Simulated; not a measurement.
# Changing one interface of CoSi2/GaP/CoSi2, part 4 of 7

Aim: how does a layer inserted at one face change the conductance of CoSi2/GaP/CoSi2? Both electrodes are CoSi2 fluorite(111) turned by 180 degrees (type B); the barrier is GaP zinc blende(111) (whole bilayers). In the first transport cell, after relaxation, the nearest pair of electrode and barrier is Si–P at 2.30 Å, along the normal, at the lower face and Si–Ga at 2.51 Å, along the normal, at the upper one. Added layers are forced onto the same net, whatever their own spacing. All share a net of side 3.843 Å, which strains the lower electrode by +1.4 % and the barrier by -1.4 %, against typed lattice constants near PBE's. The first steps treat the bulk electrodes alone.

PBE DFT, plane waves, PAW files (the session's first sound run).

So far, transmission at the energy nearest the Fermi level, one spin: step 4 (transmission over a wide range of energy, inserted clean, atomic planes in the …) 0.0423; step 5 (conductance on a fine mesh, inserted clean, atomic planes in the barrier 6) 0.0458. Also channels at the energy nearest the Fermi level, one spin: step 4 1.27; step 5 1.37.

### 6. Relaxation, 15 atoms, inserted 1 monolayer of Zn at the left face

This step: PBE DFT, plane waves, PAW files.

System of this step: CoSi2/1 monolayer of Zn/GaP/CoSi2. The cell holds 15 atoms: 6 Si, 2 Co, 1 Zn, 3 P and 3 Ga. Cell: a = 3.843 Å, b = 3.843 Å, c = 35.175 Å, α = 90.0°, β = 90.0°, γ = 120.0°. Vacuum lies along c.

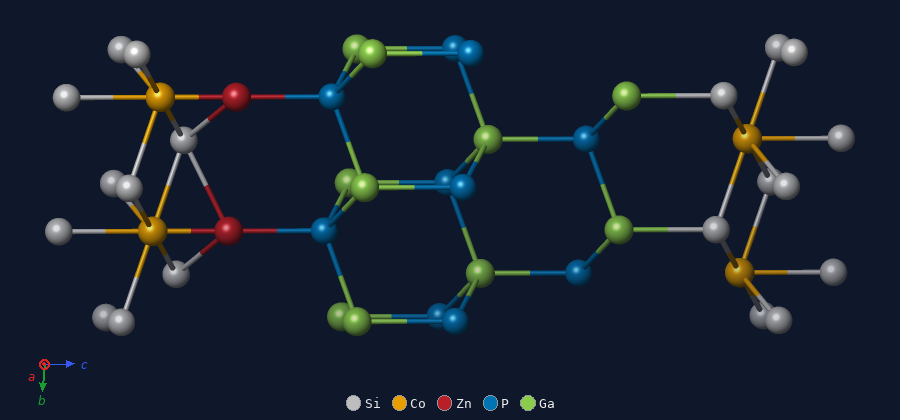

The cell of this step (silicon light grey, cobalt orange, zinc red, phosphorus blue, gallium green). Bonds to atoms that aren't drawn are left out. 1×2×1 cells are drawn. Some periodic images of atoms are drawn too.

The new interface needs a relaxation of its own, since bond lengths at the faces set the dipole and the overlap. A short slab in vacuum serves: only the barrier and the layers next to it are taken over, and later cells can add or drop layers in the barrier's middle. The dipole correction removes the field that unlike faces would set up across the vacuum.

input.yaml reads:

```yaml
crystal:
  lattice:
    - [3.843, 0.0, 0.0]
    - [-1.9215, 3.3281356267, 0.0]
    - [0.0, 0.0, 35.1747770691]
  atoms:
    - { symbol: Si, position: [0.66666667, 0.33333333, 0.2274356987] }
    - { symbol: Si, position: [0.0, 0.0, 0.2709947267] }
    - { symbol: Co, position: [0.66666667, 0.33333333, 0.2927742408] }
    - { symbol: Si, position: [0.33333333, 0.66666667, 0.3145537548] }
    - { symbol: Zn, position: [0.66666667, 0.33333333, 0.3458261634] }
    - { symbol: P, position: [0.66666667, 0.33333333, 0.4123511052] }
    - { symbol: Ga, position: [0.0, 0.0, 0.4351769963] }
    - { symbol: P, position: [0.0, 0.0, 0.5036546695] }
    - { symbol: Ga, position: [0.33333333, 0.66666667, 0.5264805606] }
    - { symbol: P, position: [0.33333333, 0.66666667, 0.5949582338] }
    - { symbol: Ga, position: [0.66666667, 0.33333333, 0.6177841249] }
    - { symbol: Si, position: [0.66666667, 0.33333333, 0.6854462452] }
    - { symbol: Co, position: [0.33333333, 0.66666667, 0.7072257592] }
    - { symbol: Si, position: [0.0, 0.0, 0.7290052733] }
    - { symbol: Si, position: [0.33333333, 0.66666667, 0.7725643013] }
kpoints:
  mp_grid: { grid: [8, 8, 1] }
scf:
  occupations: { method: fermi_dirac, width: 0.1 }
  max_iter: 150
hamiltonian:
  xc: pbe
efield:
  axis: 3
  dipole_correction: true
relax:
  f_tol: 0.04
  max_steps: 60
output:
  forces: true
```

Launch:

```console
$ dft run input.yaml --threads 8 --pin off --max-ram 24576MiB --backend cpu --events-out ev --progress --plain --runs-dir out
```

Numbers of over 12 decimals in the logs are rounded to 6 here.

Output:

```text
[...]
Crystal: 15 atoms, lattice volume = 449.886 Å³
Basis set: ecut = 420 eV, 8733 PW (Γ), exchange–correlation on 54×54×480 points (8 copies of the dense FFT grid, shifted against one another)
Bands: 77, of which v1, the nominal top of the filled ones, is band 62 counted from 1 (61 counted from 0)
Symmetry: 6 space group operations
[...]
k-points: 10 of 64 (time reversal used)
[...]
SCF iter   1: F=—  HF=-31001.488066 eV  |F-HF|=—  |Δ(HF+E_count)|=         —  Δρ=7.63e-3  dr2=1.05e1  ethr=1.77e-3  p=-0.043 e·Å  D=-1.71e-2 V/Å  ΔV_dip=0.60 eV  dr2_dipole=1.15e1  V_vac-E_F(+/−)=4.98/4.38 eV  ⟨swp⟩=9.3  Hψ=3974  notcnv=0  defer=13
[...]
SCF iter   8: F=-31001.350287 eV  HF=-31001.350301 eV  |F-HF|=1.39e-5  |Δ(HF+E_count)|=   6.08e-7  Δρ=2.75e-5  dr2=1.06e-5  ethr=3.23e-8  p=0.015 e·Å  D=6.08e-3 V/Å  ΔV_dip=-0.21 eV  dr2_dipole=5.49e-6  V_vac-E_F(+/−)=5.04/5.25 eV  ⟨swp⟩=4.0  Hψ=2524  notcnv=0
SCF 1 converged in 8 iterations: F = -31001.350287 eV  dr2 = 1.06e-5
[...]
relax step   1: F+E_penalty+E_count = -31001.35028733 eV  Δ(F+E_penalty+E_count) = +0.000e0 eV  max|allowed force component| = 1.062e1 eV/Å  Δτ_max = 0.0000 Å  (8 SCF iters, dr2 threshold 4.00e-5 eV, accepted)
[...]
SCF iter   8: F=-31003.057132 eV  HF=-31003.057160 eV  |F-HF|=2.75e-5  |Δ(HF+E_count)|=   1.54e-6  Δρ=3.29e-5  dr2=3.23e-5  ethr=8.06e-8  p=0.017 e·Å  D=6.69e-3 V/Å  ΔV_dip=-0.24 eV  dr2_dipole=1.16e-8  V_vac-E_F(+/−)=4.99/5.23 eV  ⟨swp⟩=3.3  Hψ=2699  notcnv=0
SCF 2 converged in 8 iterations: F = -31003.057132 eV  dr2 = 3.23e-5
[...]
relax step   2: F+E_penalty+E_count = -31003.05713200 eV  Δ(F+E_penalty+E_count) = -1.707e0 eV  max|allowed force component| = 2.959e0 eV/Å  Δτ_max = 0.1906 Å  (8 SCF iters, dr2 threshold 1.00e-4 eV, accepted)
[...]
SCF iter   7: F=-31003.350706 eV  HF=-31003.350706 eV  |F-HF|=5.14e-7  |Δ(HF+E_count)|=   4.65e-5  Δρ=3.85e-5  dr2=1.10e-5  ethr=8.06e-8  p=0.023 e·Å  D=9.29e-3 V/Å  ΔV_dip=-0.33 eV  dr2_dipole=4.21e-7  V_vac-E_F(+/−)=4.91/5.24 eV  ⟨swp⟩=3.2  Hψ=3246  notcnv=0
SCF 3 converged in 7 iterations: F = -31003.350706 eV  dr2 = 1.10e-5
relax step   3: F+E_penalty+E_count = -31003.35070555 eV  Δ(F+E_penalty+E_count) = -2.936e-1 eV  max|allowed force component| = 5.675e-1 eV/Å  Δτ_max = 0.2000 Å  (7 SCF iters, dr2 threshold 1.00e-4 eV, accepted)
[...]
relax step   4: F+E_penalty+E_count = -31003.41296212 eV  Δ(F+E_penalty+E_count) = -6.226e-2 eV  max|allowed force component| = 1.905e-1 eV/Å  Δτ_max = 0.1972 Å  (8 SCF iters, dr2 threshold 2.01e-5 eV, accepted)
[...]
relax step   5: F+E_penalty+E_count = -31003.41997048 eV  Δ(F+E_penalty+E_count) = -7.008e-3 eV  max|allowed force component| = 7.018e-2 eV/Å  Δτ_max = 0.0514 Å  (8 SCF iters, dr2 threshold 2.27e-6 eV, accepted)
SCF iter   1: F=—  HF=-31003.421554 eV  |F-HF|=—  |Δ(HF+E_count)|=         —  Δρ=1.05e-3  dr2=8.97e-3  ethr=7.19e-5  p=0.012 e·Å  D=4.96e-3 V/Å  ΔV_dip=-0.17 eV  dr2_dipole=3.60e-3  V_vac-E_F(+/−)=4.97/5.14 eV  ⟨swp⟩=2.0  Hψ=1432  notcnv=0  defer=29
[...]
SCF iter   8: F=-31003.420962 eV  HF=-31003.420961 eV  |F-HF|=1.27e-7  |Δ(HF+E_count)|=   6.95e-8  Δρ=1.85e-6  dr2=1.23e-8  ethr=8.06e-11  p=0.013 e·Å  D=5.43e-3 V/Å  ΔV_dip=-0.19 eV  dr2_dipole=9.12e-10  V_vac-E_F(+/−)=4.95/5.14 eV  ⟨swp⟩=4.0  Hψ=3202  notcnv=0
SCF 6 converged in 8 iterations: F = -31003.420962 eV  dr2 = 1.23e-8
relax step   6: F+E_penalty+E_count = -31003.42096159 eV  Δ(F+E_penalty+E_count) = -9.911e-4 eV  max|allowed force component| = 6.323e-3 eV/Å  Δτ_max = 0.0149 Å  (8 SCF iters, accepted)
SCF converged after 8 iterations
Free energy (F): -31003.420962 eV
[...]
Internal energy: -31003.235302 eV  (E = F + TS)
E sigma→0 (E₀):  -31003.328132 eV
Entropy (-TS):   -0.185659 eV (-12.377 meV/atom)
Fermi energy:    3.029478 eV
Dipole field:    D = 0.005401 V/Å  (p = 0.013428 e·Å, saw-weighted, corrected)
Work function:   Φ+ = 4.9535 eV   Φ− = 5.1435 eV
[...]
--- Forces (eV/Å), atoms counted from 1 ---
  atom   1  Si    -0.00000000     0.00000000    -0.00252011
  atom   2  Si     0.00000000    -0.00000000    -0.00147886
  atom   3  Co     0.00000000    -0.00000000     0.00297324
  atom   4  Si    -0.00000000     0.00000000     0.00102963
  atom   5  Zn     0.00000000    -0.00000000     0.00307898
  atom   6  P     -0.00000000     0.00000000     0.00070927
  atom   7  Ga     0.00000000    -0.00000000    -0.00408798
  atom   8  P     -0.00000000     0.00000000     0.00222216
  atom   9  Ga     0.00000000    -0.00000000    -0.00189385
  atom  10  P     -0.00000000     0.00000000     0.00371393
  atom  11  Ga     0.00000000    -0.00000000    -0.00632406
  atom  12  Si     0.00000000     0.00000000     0.00348687
  atom  13  Co    -0.00000000     0.00000000     0.00087991
  atom  14  Si    -0.00000000     0.00000000    -0.00039603
  atom  15  Si     0.00000000    -0.00000000    -0.00141653
  max |Σ_I F_I| component: 2.34e-5 eV/Å
--- Relaxed structure (6 steps of the walk, 6 accepted, 0 SCFs on fresh bases) ---
  F+E_penalty+E_count = -31003.42096159 eV   max|allowed force component| = 6.323e-3 eV/Å
  atoms:
    - { symbol: Si, position: [0.666667, 0.333333, 0.219093] }
    - { symbol: Si, position: [-2.192929053124461e-17, -3.45402718605684e-17, 0.257240] }
    - { symbol: Co, position: [0.666667, 0.333333, 0.284238] }
    - { symbol: Si, position: [0.333333, 0.666667, 0.303642] }
    - { symbol: Zn, position: [0.666667, 0.333333, 0.350848] }
    - { symbol: P, position: [0.666667, 0.333333, 0.415889] }
    - { symbol: Ga, position: [-1.5937435410611336e-17, -3.454027186056866e-17, 0.439111] }
    - { symbol: P, position: [-1.618706538440643e-17, -3.454027186056861e-17, 0.506852] }
    - { symbol: Ga, position: [0.333333, 0.666667, 0.529977] }
    - { symbol: P, position: [0.333333, 0.666667, 0.597801] }
    - { symbol: Ga, position: [0.666667, 0.333333, 0.621200] }
    - { symbol: Si, position: [0.666667, 0.333333, 0.692533] }
    - { symbol: Co, position: [0.333333, 0.666667, 0.711225] }
    - { symbol: Si, position: [-1.6064358580253166e-17, -3.4540271860568914e-17, 0.732565] }
    - { symbol: Si, position: [0.333333, 0.666667, 0.774019] }
```

Elapsed: 42 s, on 8 threads of Arm Neoverse N1, shared host; peak memory 1.7 GiB; 5.4 min of CPU time.

Relaxation path:

| step | energy less that of the first step (eV) | largest force component (eV/Å) |
| --- | --- | --- |
| 1 | 0.0000 | 10.6193 |
| 2 | -1.7068 | 2.9589 |
| 3 | -2.0004 | 0.5675 |
| 4 | -2.0627 | 0.1905 |
| 5 | -2.0697 | 0.0702 |
| 6 | -2.0707 | 0.0063 |

Forces are held to the 6 operations that the run works with; a distortion that breaks them can't arise in this run.

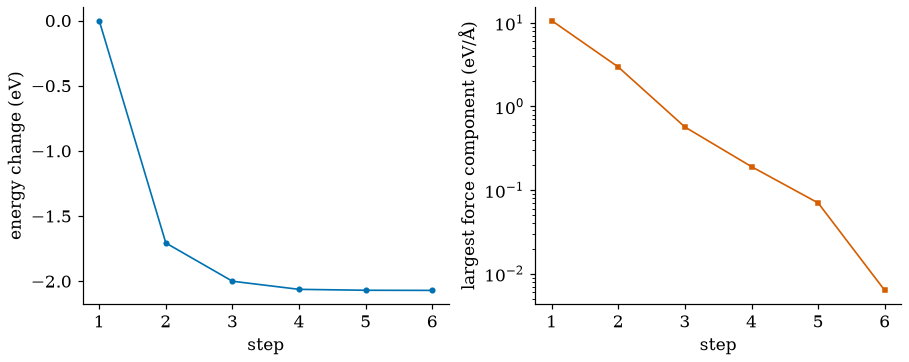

Energy and largest force along the relaxation.

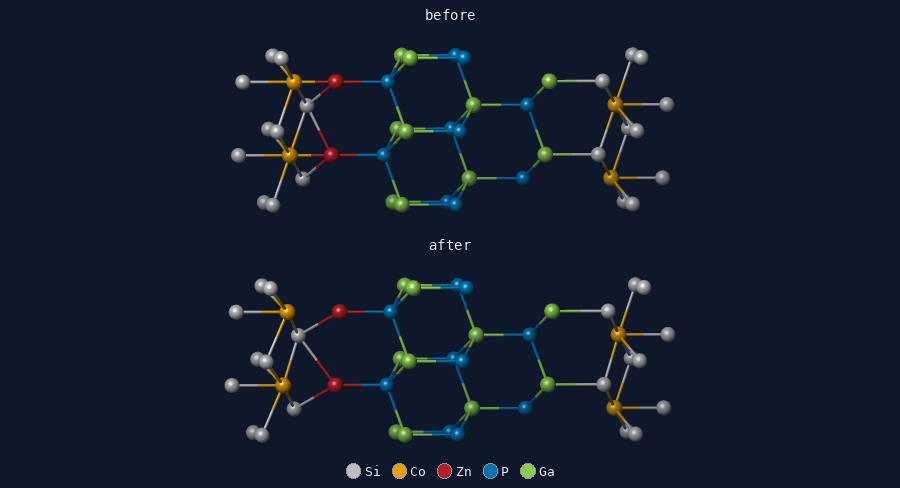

Before and after, at one scale. Bonds to atoms that aren't drawn are left out.

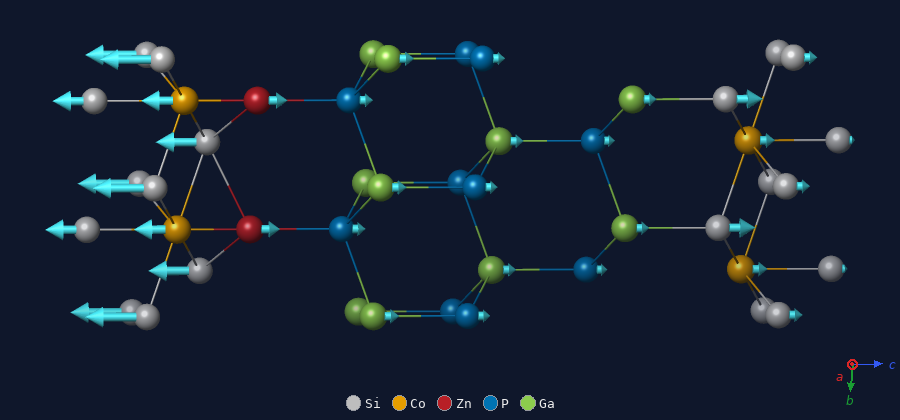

Displacements in the relaxation, exaggerated; the longest in the cell stands for 0.48 Å. Bonds to atoms that aren't drawn are left out. 1×2×1 cells are drawn. Some periodic images of atoms are drawn too.

The atoms that moved most (Å):

| atom | dx | dy | dz | length |
| --- | --- | --- | --- | --- |
| Si2 | 0.000 | 0.000 | -0.484 | 0.484 |
| Si4 | 0.000 | 0.000 | -0.384 | 0.384 |
| Co3 | 0.000 | 0.000 | -0.300 | 0.300 |
| Si1 | 0.000 | 0.000 | -0.293 | 0.293 |
| Si12 | 0.000 | 0.000 | 0.249 | 0.249 |
| Zn5 | 0.000 | 0.000 | 0.177 | 0.177 |
| Co13 | 0.000 | 0.000 | 0.141 | 0.141 |
| Ga7 | 0.000 | 0.000 | 0.138 | 0.138 |

The relaxed structure:

```cif
data_structure
_symmetry_space_group_name_H-M 'P 1'
_symmetry_Int_Tables_number 1
_cell_length_a 3.8430
_cell_length_b 3.8430
_cell_length_c 35.1748
_cell_angle_alpha 90.000
_cell_angle_beta 90.000
_cell_angle_gamma 120.000
_cell_volume 449.89
loop_
_atom_site_label
_atom_site_type_symbol
_atom_site_fract_x
_atom_site_fract_y
_atom_site_fract_z
_atom_site_occupancy
Si1 Si 0.66667 0.33333 0.21909 1
Si2 Si 0.00000 0.00000 0.25724 1
Co3 Co 0.66667 0.33333 0.28424 1
Si4 Si 0.33333 0.66667 0.30364 1
Zn5 Zn 0.66667 0.33333 0.35085 1
P6 P 0.66667 0.33333 0.41589 1
Ga7 Ga 0.00000 0.00000 0.43911 1
P8 P 0.00000 0.00000 0.50685 1
Ga9 Ga 0.33333 0.66667 0.52998 1
P10 P 0.33333 0.66667 0.59780 1
Ga11 Ga 0.66667 0.33333 0.62120 1
Si12 Si 0.66667 0.33333 0.69253 1
Co13 Co 0.33333 0.66667 0.71123 1
Si14 Si 0.00000 0.00000 0.73257 1
Si15 Si 0.33333 0.66667 0.77402 1
```

Numbers from this step:

* free energy: -31003.4210 eV
* Fermi energy: 3.029 eV
* work function, upper face: 4.954 eV
* work function, lower face: 5.144 eV
* dipole moment: 0.01343 e·Å
* dipole field: 0.005401 V/Å

The largest force component on a free atom ends at 0.0063 eV/Å. The work functions of the outer faces are 5.14 and 4.95 eV.

(Continued in part 5 of 7.)

[Logs are printed without paths, hosts, clocks, repeated set-up lines and the standing remarks that a program may print on its own settings, such as how far it seeks lower states.]

[Hosts, paths, dates, database ids (printed as entryN), source tags and the programs' standing remarks are cut or masked in the printed files.]
